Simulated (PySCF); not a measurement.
## Run report: C4H11N, NMR shielding calculation

System: C4H11N.
Method: GIAO WP04/pcSseg-1 NMR shielding, non-relativistic, IEF-PCM chloroform (PySCF 2.14.0).

The geometry comes from this level: PBE0-D3(BJ)/def2-SVP. Figures and captions count atoms from 1; the log counts them from 0 in places.

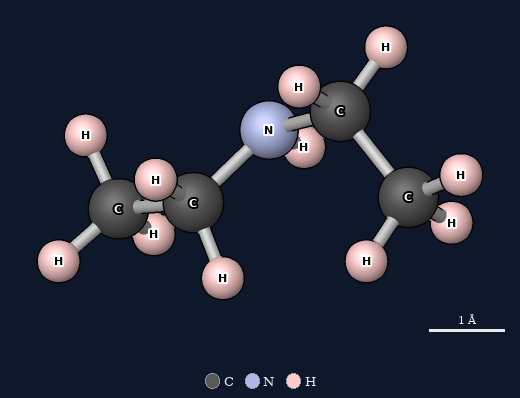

Figure 1. The input geometry (ball-and-stick view, seen at a tilt). Bond lengths as drawn: C–C 1.52 to 1.53 Å, C–H 1.10 to 1.11 Å, C–N 1.44 to 1.45 Å and H–N 1.02 Å.

### Key numbers

```csv
quantity,value
outcome,converged
total energy,−219.325589 hartree
HOMO,−7.33 eV
LUMO,0.14 eV
dipole moment,1.15 D
"isotropic shielding, C",124.8 to 155.8 ppm
"isotropic shielding, N",192.2 ppm
"isotropic shielding, H",28.7 to 31.6 ppm
hardware,"1 CPU thread, shared host"
wall time,12 s
peak memory,0.79 GiB
```

### Input file
```
{"job": {"xc": "WP04", "basis": "pcSseg-1", "solvent": "chloroform", "kind": "nmr", "pop": true}, "charge": 0, "multiplicity": 1}
C     -2.449536     0.070101    -0.209954
C     -1.010752    -0.360131     0.006419
N     -0.099497     0.731320    -0.249324
C      1.296600     0.478841     0.028259
C      1.984468    -0.582892    -0.827313
H     -3.150082    -0.742777     0.033648
H     -2.688236     0.944195     0.414815
H     -2.624360     0.352491    -1.262200
H     -0.809411    -1.270515    -0.602376
H     -0.873502    -0.670482     1.058464
H     -0.216556     1.070988    -1.202195
H      1.382448     0.201579     1.094354
H      1.839900     1.433999    -0.074250
H      3.048731    -0.676909    -0.559814
H      1.523585    -1.575008    -0.702546
H      1.931388    -0.321446    -1.897518
```

The first line tells a small driver script what to run in PySCF; the rest is the geometry in Å.

Launched with:
```bash
OMP_NUM_THREADS=1 python <driver script> task.json out
```

### What the program printed
```
coarse grid: 12232 points
cycle   1  E = -219.1634336882  dE =  1.535e-01  |g| = 6.844e-01  |ddm| = 3.321e+00
cycle   2  E = -219.0907522159  dE =  7.268e-02  |g| = 8.732e-01  |ddm| = 1.363e+00
cycle   3  E = -219.2809834221  dE = -1.902e-01  |g| = 7.854e-02  |ddm| = 8.506e-01
cycle   4  E = -219.2819883584  dE = -1.005e-03  |g| = 3.593e-02  |ddm| = 7.858e-02
cycle   5  E = -219.2822606151  dE = -2.723e-04  |g| = 5.255e-03  |ddm| = 2.741e-02
cycle   6  E = -219.2822662066  dE = -5.591e-06  |g| = 1.035e-03  |ddm| = 4.459e-03
final grid: 114920 points
cycle   7  E = -219.3255698020  dE = -5.539e-05  |g| = 8.550e-03  |ddm| = 2.958e-02
cycle   8  E = -219.3255596503  dE =  1.015e-05  |g| = 1.061e-02  |ddm| = 1.512e-02
cycle   9  E = -219.3255887477  dE = -2.910e-05  |g| = 3.315e-04  |ddm| = 8.559e-03
cycle  10  E = -219.3255887577  dE = -1.001e-08  |g| = 2.534e-04  |ddm| = 4.244e-04
cycle  11  E = -219.3255887706  dE = -1.289e-08  |g| = 4.242e-05  |ddm| = 2.006e-04
cycle  12  E = -219.3255887709  dE = -3.351e-10  |g| = 1.114e-05  |ddm| = 3.656e-05
```

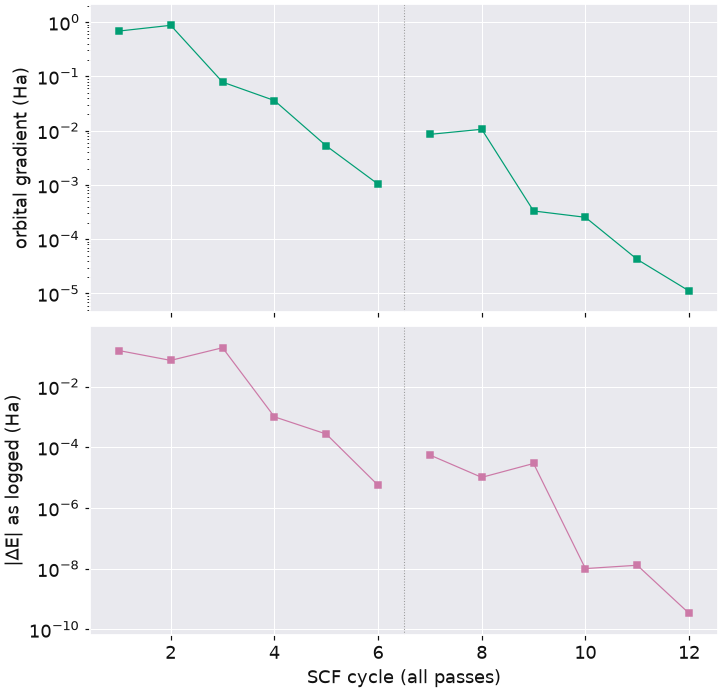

Figure 2. Convergence of the self-consistent field: orbital gradient and size of the energy change against the SCF cycle. The dotted line marks the change from a coarse to the final integration grid. The first 6 cycles use a coarse grid, the final grid takes over at cycle 7, and the field converges after 12 cycles in all.

```
converged SCF energy = -219.3255887709

GIAO shielding tensors (ppm)
atom      isotropic    diamagn.    paramagn.     s11        s22        s33       span
  0 C      153.111     246.533     -93.422    139.573    148.151    171.608     32.035
  1 C      127.053     248.017    -120.964    109.908    117.878    153.373     43.466
  2 N      192.205     324.553    -132.348    153.051    199.721    223.843     70.791
  3 C      124.829     245.282    -120.453    101.603    118.550    154.334     52.730
  4 C      155.753     249.128     -93.375    136.171    159.858    171.231     35.060
  5 H       30.432      27.797       2.635     26.717     27.835     36.744     10.027
  6 H       30.397      29.407       0.989     26.989     28.540     35.660      8.671
  7 H       30.626      29.634       0.992     27.010     29.165     35.703      8.693
  8 H       28.668      33.135      -4.467     23.361     29.646     32.996      9.634
  9 H       29.566      32.982      -3.416     25.559     29.129     34.011      8.451
 10 H       31.589      35.939      -4.350     23.838     32.307     38.620     14.782
 11 H       29.141      31.894      -2.753     24.481     29.136     33.806      9.325
 12 H       28.821      29.902      -1.081     23.322     28.679     34.462     11.140
 13 H       30.738      28.038       2.700     27.070     28.083     37.062      9.991
 14 H       29.989      31.891      -1.902     25.771     29.994     34.202      8.431
 15 H       30.930      30.384       0.546     27.695     29.040     36.056      8.361
```

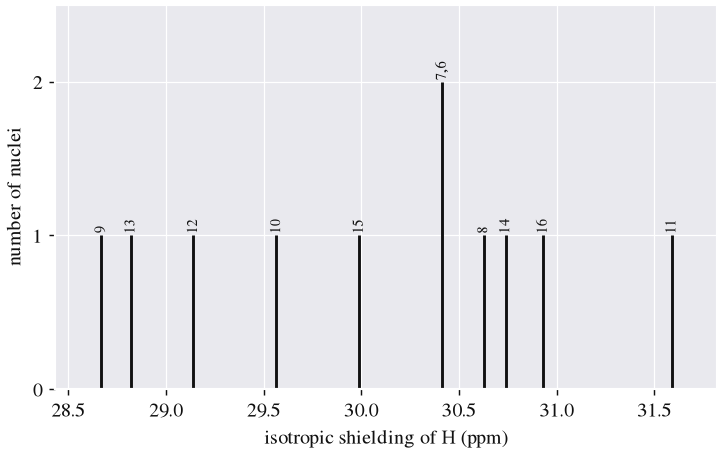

Figure 3. Isotropic shieldings of the hydrogen nuclei in this fixed geometry, labelled by atom number; shielding grows to the right, so chemical shift grows to the left. The least shielded is H9 (28.7 ppm), the most shielded H11 (31.6 ppm).

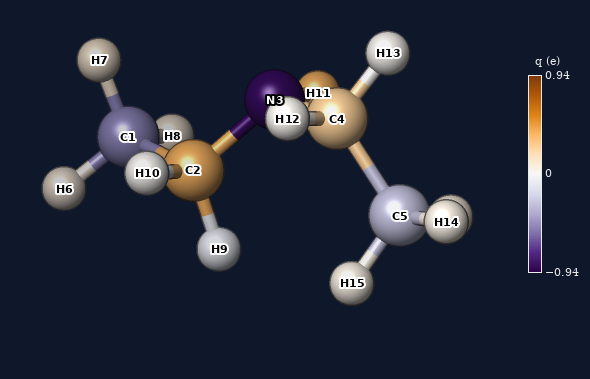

Figure 4. ESP-fitted charges, as the colour of each atom (ball-and-stick view, seen at a tilt; atoms are numbered from 1 in the order of the input). By element: C −0.48 to +0.39, N −0.89 and H −0.02 to +0.39 e.

Hardware: one thread of Arm Neoverse V1. The machine was shared with other jobs.
